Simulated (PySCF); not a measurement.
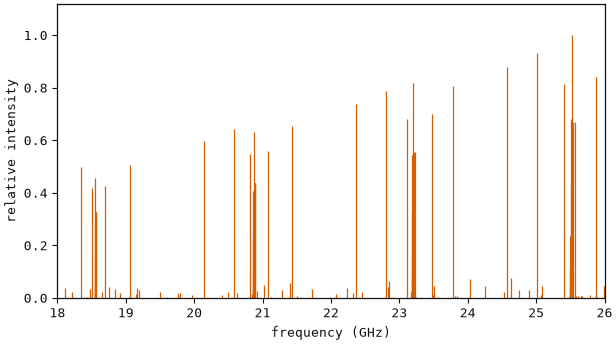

C₃H₇FOSi, SMILES C/C(F)=C\O[SiH3]. Simulated rotational absorption lines between 18 and 26 GHz at 10 K: rigid rotor with the equilibrium constants and dipole of one optimised conformer (PBE0-D3(BJ)/def2-SVP, PySCF 2.14.0), commonest isotopes; no centrifugal distortion, hyperfine structure, internal rotation or nuclear-spin weights; lines within 1 MHz of each other are summed.

What are the rotational constants, and what kind of rotor is it?

Answer. Rotational constants A, B, C = 7.887, 1.231, 1.086 GHz; Ray's κ = −0.96, a near-prolate asymmetric top.

Which dipole components drive the lines?

Answer.
|μa|, |μb|, |μc| = 1.26, 0.46, 0.06 D; a-type lines carry 94 % of the intensity in this range.

Note: coarse grid, loose stop and no frequency check, small forces are noise and the end may be a saddle.

Cost: the PBE0-D3(BJ)/def2-SVP geometry optimisation behind this (13 atoms in its input) took 39 s on one thread of Arm Neoverse V2, with a peak memory of 0.51 GiB. The host was shared with other jobs.
